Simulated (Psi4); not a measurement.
# Run report: Si$_{2}$NH$_{7}$O, single-point calculation

- system: Si$_{2}$NH$_{7}$O
- method: HF/def2-TZVPP, RHF (Psi4 1.11)

The geometry comes from this level: PBE0-D4/def2-TZVP.

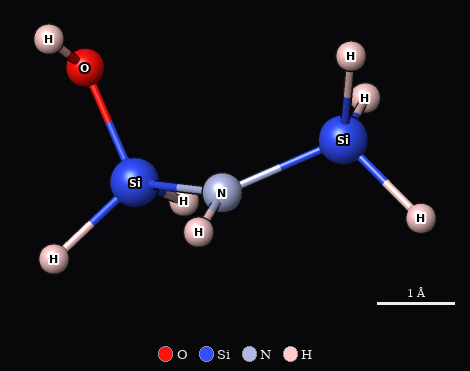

Fig. 1: The structure (ball-and-stick view, seen at a tilt). Bond lengths as drawn: H–N 1.01 Å, H–O 0.96 Å, H–Si 1.48 to 1.49 Å, N–Si 1.72 to 1.73 Å and O–Si 1.65 Å.

Input (run.py)
```python
import psi4

psi4.set_memory(1600000000)
psi4.set_num_threads(1)
psi4.set_output_file('run.log', False)

m = psi4.geometry("""
0 1
O     -0.630600     1.585500    -1.507900
Si    -0.164500     1.375000     0.056000
N      0.618600    -0.124300     0.368100
Si    -0.088300    -1.701900     0.365900
H      0.048400     1.563500    -2.183600
H     -1.438400     1.461200     0.801200
H      0.805000     2.425200     0.469200
H      1.612400    -0.070400     0.538300
H      0.373000    -2.532700    -0.780600
H     -1.557300    -1.513600     0.268200
H      0.246900    -2.440500     1.613300
symmetry c1
""")

psi4.set_options({
    'basis': 'def2-TZVPP',
    'reference': 'rhf',
    'scf_type': 'df',
    'scf_initial_accelerator': 'none',
})

E = psi4.energy('scf', molecule=m)
print('E =', round(E, 9))
```

Launch command:
```bash
python run.py
```

Output
```
h
    h
    h

    -----------------------------------------------------------------------

    Memory:     1.5 GiB
    Threads:    1
                ecpint, einsums, f̶o̶r̶t̶e̶, gauxc, gcp, g̶d̶m̶a̶, geometric, g̶p̶u̶_̶d̶f̶c̶c̶,
                i̶n̶t̶e̶g̶r̶a̶t̶o̶r̶x̶x̶, i̶p̶i̶, libefp, m̶d̶i̶, m̶p̶2̶d̶, m̶r̶c̶c̶, ooo,
                o̶p̶e̶n̶f̶e̶r̶m̶i̶o̶n̶p̶s̶i̶4̶, pcmsolver, p̶s̶i̶4̶f̶o̶c̶k̶c̶i̶, p̶s̶i̶x̶a̶s̶,
                p̶y̶e̶i̶n̶s̶u̶m̶s̶, r̶e̶s̶p̶, s̶i̶m̶i̶n̶t̶, s̶n̶s̶m̶p̶2̶,
                v̶2̶r̶d̶m̶_̶c̶a̶s̶s̶c̶f̶

   => Loading Basis Set <=

    Name: DEF2-TZVPP
    Role: ORBITAL
    Keyword: BASIS

         ---------------------------------------------------------
                                   SCF
                              RHF Reference
                        1 Threads,   1525 MiB Core
         ---------------------------------------------------------

  ==> Geometry <==

    Molecular point group: c1
    Full point group: C1

    Geometry (in Angstrom), charge = 0, multiplicity = 1:

       Center              X                  Y                   Z               Mass
    ------------   -----------------  -----------------  -----------------  -----------------
         O           -0.540219824551     1.441878680026    -1.438775305990    15.994914619570
         SI          -0.074119824551     1.231378680026     0.125124694010    27.976926534650
         N            0.708980175449    -0.267921319974     0.437224694010    14.003074004430
         SI           0.002080175449    -1.845521319974     0.435024694010    27.976926534650
         H            0.138780175449     1.419878680026    -2.114475305990     1.007825032230
         H           -1.348019824551     1.317578680026     0.870324694010     1.007825032230
         H            0.895380175449     2.281578680026     0.538324694010     1.007825032230
         H            1.702780175449    -0.214021319974     0.607424694010     1.007825032230
         H            0.463380175449    -2.676321319974    -0.711475305990     1.007825032230
         H           -1.466919824551    -1.657221319974     0.337324694010     1.007825032230
         H            0.337280175449    -2.584121319974     1.682424694010     1.007825032230

  Running in c1 symmetry.

  Rotational constants: A =      0.34319  B =      0.07265  C =      0.06583 [cm^-1]
  Rotational constants: A =  10288.46097  B =   2177.88811  C =   1973.44223 [MHz]
  Nuclear repulsion =  228.989309882132147

  Charge       = 0
  Multiplicity = 1
  Electrons    = 50
  Nalpha       = 25
  Nbeta        = 25

  ==> Algorithm <==

  SCF Algorithm Type is DF.
  DIIS enabled.
  MOM disabled.
  Fractional occupation disabled.
  Guess Type is SAD.
  Energy threshold   = 1.00e-06
  Density threshold  = 1.00e-06
  Integral threshold = 1.00e-12

  ==> Primary Basis <==

  Basis Set: DEF2-TZVPP
    Blend: DEF2-TZVPP
    Number of shells: 92
    Number of basis functions: 244
    Number of Cartesian functions: 273
    Spherical Harmonics?: true
    Max angular momentum: 3

   => Loading Basis Set <=

    Name: (DEF2-TZVPP AUX)
    Role: JKFIT
    Keyword: DF_BASIS_SCF

  ==> Integral Setup <==

  DFHelper Memory: AOs need 0.233 GiB; user supplied 1.118 GiB.
  SCF_SUBTYPE=INCORE selected. In-core MEM_DF algorithm will be used.
  Using in-core AOs.

  ==> MemDFJK: Density-Fitted J/K Matrices <==

    J tasked:                   Yes
    K tasked:                   Yes
    wK tasked:                   No
    Memory [MiB]:              1144
    Algorithm:                 Core
    Schwarz Cutoff:           1E-12
    Mask sparsity (%):       7.9515
    Fitting Condition:        1E-10

   => Auxiliary Basis Set <=

  Basis Set: (DEF2-TZVPP AUX)
    Blend: DEF2-UNIVERSAL-JKFIT
    Number of shells: 168
    Number of basis functions: 536
    Number of Cartesian functions: 636
    Spherical Harmonics?: true
    Max angular momentum: 4

  Minimum eigenvalue in the overlap matrix is 1.1214979813E-03.
  Reciprocal condition number of the overlap matrix is 1.6492315303E-04.
    Using symmetric orthogonalization.

  ==> Pre-Iterations <==

  SCF Guess: Superposition of Atomic Densities via on-the-fly atomic UHF (no occupation information).

   -------------------------
    Irrep   Nso     Nmo
   -------------------------
     A        244     244
   -------------------------
    Total     244     244
   -------------------------

  ==> Iterations <==

                           Total Energy        Delta E     RMS |[F,P]|

   @DF-RHF iter SAD:  -710.53016940054283   -7.10530e+02   0.00000e+00
   @DF-RHF iter   1:  -711.25660298597040   -7.26434e-01   2.66071e-03 DIIS
   @DF-RHF iter   2:  -711.38448321701503   -1.27880e-01   1.60964e-03 DIIS
   @DF-RHF iter   3:  -711.44146250177278   -5.69793e-02   1.88145e-04 DIIS
   @DF-RHF iter   4:  -711.44335341018189   -1.89091e-03   4.50054e-05 DIIS
   @DF-RHF iter   5:  -711.44345798599443   -1.04576e-04   1.19845e-05 DIIS
   @DF-RHF iter   6:  -711.44346505573799   -7.06974e-06   5.18946e-06 DIIS
   @DF-RHF iter   7:  -711.44346609980175   -1.04406e-06   1.01288e-06 DIIS
   @DF-RHF iter   8:  -711.44346617107669   -7.12749e-08   2.33297e-07 DIIS
  Energy and wave function converged.

  ==> Post-Iterations <==

    Orbital Energies [Eh]
    ---------------------

    Doubly Occupied:

       1A    -68.793786     2A    -68.781171     3A    -20.554501
       4A    -15.536695     5A     -6.137863     6A     -6.128754
       7A     -4.245170     8A     -4.245125     9A     -4.244877
      10A     -4.235678    11A     -4.235370    12A     -4.235106
      13A     -1.340542    14A     -1.136550    15A     -0.756969
      16A     -0.726809    17A     -0.659320    18A     -0.605243
      19A     -0.562599    20A     -0.543040    21A     -0.504831
      22A     -0.497522    23A     -0.477963    24A     -0.457840
      25A     -0.408422

    Virtual:

      26A      0.108080    27A      0.130645    28A      0.153476
      29A      0.159283    30A      0.176876    31A      0.181258
      32A      0.189235    33A      0.193777    34A      0.225426
      35A      0.244736    36A      0.276392    37A      0.282085
      38A      0.294656    39A      0.347779    40A      0.352549
      41A      0.359173    42A      0.362607    43A      0.376134
      44A      0.406391    45A      0.413603    46A      0.435658
      47A      0.445613    48A      0.467136    49A      0.493472
      50A      0.523120    51A      0.531125    52A      0.564158
      53A      0.573623    54A      0.604633    55A      0.619394
      56A      0.650326    57A      0.667724    58A      0.676144
      59A      0.704093    60A      0.727278    61A      0.743899
      62A      0.757180    63A      0.791273    64A      0.817921
      65A      0.823541    66A      0.841088    67A      0.852152
      68A      0.889901    69A      0.910357    70A      0.927747
      71A      0.934006    72A      0.970616    73A      1.000607
      74A      1.030238    75A      1.046788    76A      1.052439
      77A      1.080808    78A      1.103173    79A      1.110482
      80A      1.129559    81A      1.153365    82A      1.160288
      83A      1.186452    84A      1.199225    85A      1.216098
      86A      1.246831    87A      1.251108    88A      1.289865
      89A      1.312888    90A      1.324181    91A      1.358257
      92A      1.390985    93A      1.419082    94A      1.437099
      95A      1.438992    96A      1.475257    97A      1.489362
      98A      1.514436    99A      1.539940   100A      1.555482
     101A      1.570637   102A      1.589093   103A      1.596904
     104A      1.616023   105A      1.623704   106A      1.632067
     107A      1.667219   108A      1.673811   109A      1.683620
     110A      1.702880   111A      1.729783   112A      1.781548
     113A      1.828761   114A      1.833334   115A      1.843990
     116A      1.874766   117A      1.899138   118A      1.954998
     119A      1.981898   120A      1.992589   121A      2.012910
     122A      2.072865   123A      2.088278   124A      2.212754
     125A      2.226549   126A      2.233217   127A      2.311845
     128A      2.345807   129A      2.457216   130A      2.678771
     131A      2.742666   132A      2.785350   133A      2.888087
     134A      3.003966   135A      3.050792   136A      3.088411
     137A      3.135385   138A      3.178163   139A      3.206245
     140A      3.306001   141A      3.335185   142A      3.386431
     143A      3.457421   144A      3.488703   145A      3.505617
     146A      3.537963   147A      3.545521   148A      3.558135
     149A      3.564960   150A      3.602501   151A      3.626275
     152A      3.646250   153A      3.659219   154A      3.672334
     155A      3.682308   156A      3.704169   157A      3.735806
     158A      3.775702   159A      3.789833   160A      3.816181
     161A      3.845919   162A      3.852247   163A      3.871881
     164A      3.876999   165A      3.905175   166A      3.927210
     167A      3.961042   168A      3.989672   169A      3.997640
     170A      4.034855   171A      4.051354   172A      4.089525
     173A      4.112885   174A      4.140952   175A      4.149958
     176A      4.160229   177A      4.177708   178A      4.205698
     179A      4.234510   180A      4.251551   181A      4.268883
     182A      4.291561   183A      4.319152   184A      4.327198
     185A      4.349036   186A      4.392113   187A      4.398492
     188A      4.411650   189A      4.434588   190A      4.449285
     191A      4.496085   192A      4.527692   193A      4.554283
     194A      4.615365   195A      4.669427   196A      4.745702
     197A      4.758683   198A      4.805634   199A      4.825061
     200A      4.863226   201A      4.875606   202A      4.918832
     203A      4.945481   204A      5.047491   205A      5.095595
     206A      5.169683   207A      5.203154   208A      5.249603
     209A      5.332894   210A      5.457129   211A      5.515472
     212A      5.571855   213A      5.592370   214A      5.619277
     215A      5.719262   216A      5.770227   217A      5.829452
     218A      5.851614   219A      5.871911   220A      5.894073
     221A      5.982375   222A      6.054007   223A      6.095947
     224A      6.151164   225A      6.357051   226A      6.749719
     227A      6.971397   228A      7.042568   229A      7.070989
     230A      7.084747   231A      7.190736   232A      7.221350
     233A      7.304068   234A      7.359117   235A      7.401098
     236A      7.521574   237A      7.589318   238A      7.706989
     239A      7.761385   240A      8.038448   241A     12.845264
     242A     12.932623   243A     33.698232   244A     45.312041

    Final Occupation by Irrep:
              A
    DOCC [    25 ]
    NA   [    25 ]
    NB   [    25 ]

  @DF-RHF Final Energy:  -711.44346617107669

   => Energetics <=

    Nuclear Repulsion Energy =            228.9893098821321473
    One-Electron Energy =               -1440.7620093409987021
    Two-Electron Energy =                 500.3292332877898616
    Total Energy =                       -711.4434661710766932

Computation Completed

Properties will be evaluated at   0.000000,   0.000000,   0.000000 [a0]

Properties computed using the SCF density matrix

 Multipole Moments:

 ------------------------------------------------------------------------------------
     Multipole            Electronic (a.u.)      Nuclear  (a.u.)        Total (a.u.)
 ------------------------------------------------------------------------------------

 L = 1.  Multiply by 2.5417464519 to convert [e a0] to [Debye]
 Dipole X            :          0.2133583            0.6712473            0.8846056
 Dipole Y            :          1.9123596           -1.9862269           -0.0738672
 Dipole Z            :         -1.2342757            1.1382476           -0.0960281
 Magnitude           :                                                    0.8928633

 ------------------------------------------------------------------------------------

	total time  =          4 seconds =       0.07 minutes
```

Standard output
```
E = -711.443466171
```

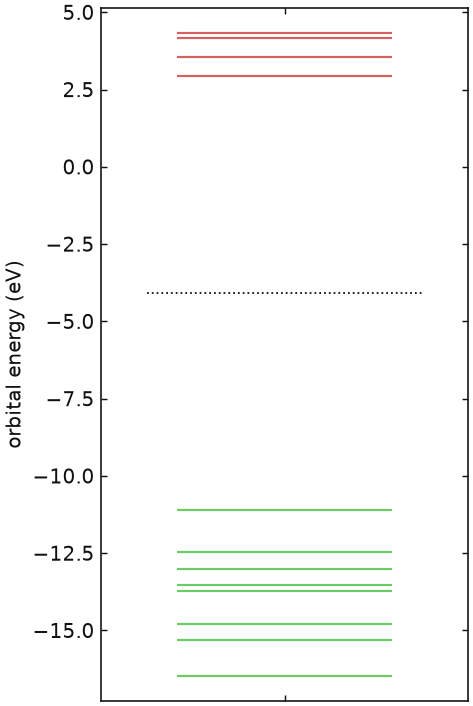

Fig. 2: Orbital energies near the frontier; the dotted line parts filled from empty levels, and levels within 0.02 eV of each other stand side by side. Highest filled −11.11 eV, lowest empty 2.94 eV, 14.05 eV apart.

Summary

| quantity | value |
| --- | --- |
| outcome | converged |
| total energy | −711.443466 hartree |
| basis functions | 244 |
| HOMO | −11.11 eV |
| LUMO | 2.94 eV |
| dipole moment | 2.27 D |
| hardware | 1 thread of AMD EPYC (Zen 3), 192 GiB of memory available, shared host |
| wall time | 5.1 s |
| peak memory | 0.49 GiB |
